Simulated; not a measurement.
# CH6BNO: what the fields show

```tsv
atom	x (Å)	y (Å)	z (Å)
B	-1.1492	0.9798	0.1851
N	0.3707	0.3972	-0.2699
C	0.5736	-1.0152	0.0832
O	-1.8990	1.2696	-0.7686
H	0.3597	0.5326	-1.2782
H	-1.1900	0.9713	1.3948
H	1.1132	0.9720	0.1200
H	0.4714	-1.1237	1.1627
H	1.5537	-1.3779	-0.2290
H	-0.2041	-1.6054	-0.4000
```

The product side of a reaction path; geometry: PBE0-D4/def2-TZVP.

Computed with RKS PBE0-D4/def2-TZVPP.

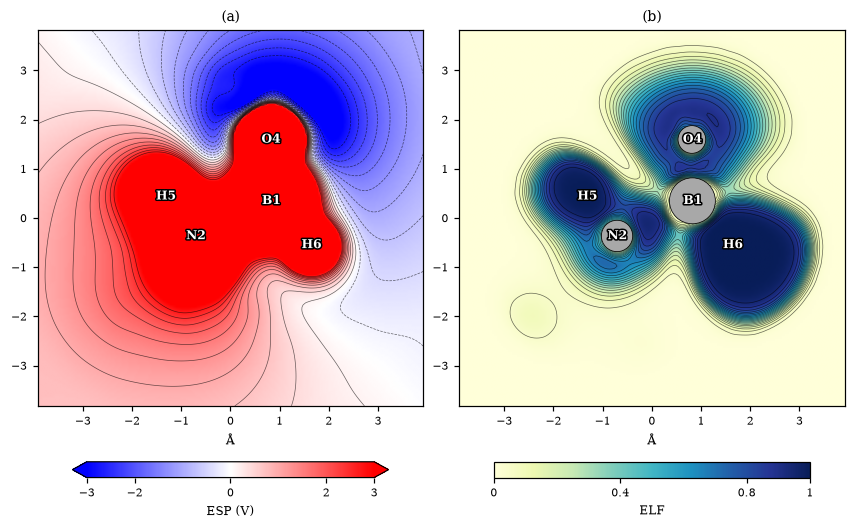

Figure 1. (a) molecular electrostatic potential; (b) electron localisation function on the plane of atoms N2, B1 and H6. Grey discs cover the atomic cores in the ELF map.

### What does the map show?

- The section cuts through B, N, O and H sites.
- B–O (1.25 Å): the ELF peaks at about 0.85 between the atoms, as expected for a short, strongly polar bond.
- B–N (1.69 Å): the ELF peaks at about 0.95 between the atoms: a shared but strongly polarised pair.
- N–H (1.02 Å): the ELF climbs to about 1 towards the hydrogen, as it does in any bond to H: an ordinary covalent bond to hydrogen.
- B–H (1.21 Å): the ELF climbs to about 1 towards the hydrogen (a covalent bond by its length).
- The ELF also peaks beside O4, away from the bonds: lone-pair regions.
- In this plane, outside the dense part of the molecule, the potential is most negative (−3.6 V) near O4.

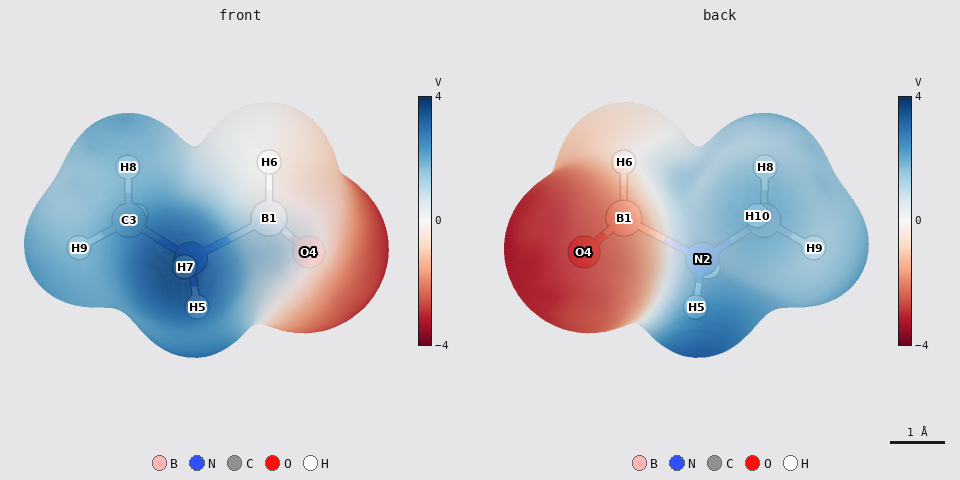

Figure 2. The molecular electrostatic potential painted on the density surface at 0.004 e/bohr³, seen from the front and from behind; red is negative and blue positive.

### Which sites attract a positive test charge, and which a negative one?

A positive charge is drawn to the negative regions and a negative charge to the positive ones. The most negative region (about −3.2 V) lies over O4, the most positive (about +3.6 V) over H7. O4 is a likely acceptor of a hydrogen bond.

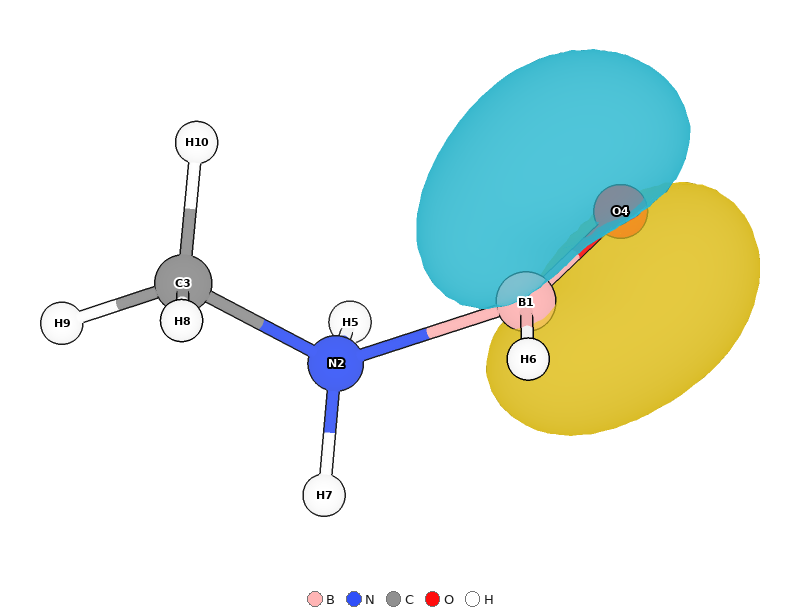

Figure 3. The HOMO−1 at ±0.15 Å⁻³ᐟ² (yellow and cyan are the two phases), seen from one side.

### Describe this orbital and give its energy.

Its weight (Hirshfeld) is mainly on O4 (about 70 %) and B1 (about 25 %); π-bonding across O4–B1. Its energy is −8.04 eV.

The PBE0-D4/def2-TZVPP run behind this (10 atoms in its input) took 1.5 s of wall time on 4 threads of Arm Neoverse V2. Command: `dft run in.yaml --threads 4 --pin off --events-out ev --progress --plain --max-ram 9574MiB`. The host was shared with other jobs. The program was a development build.
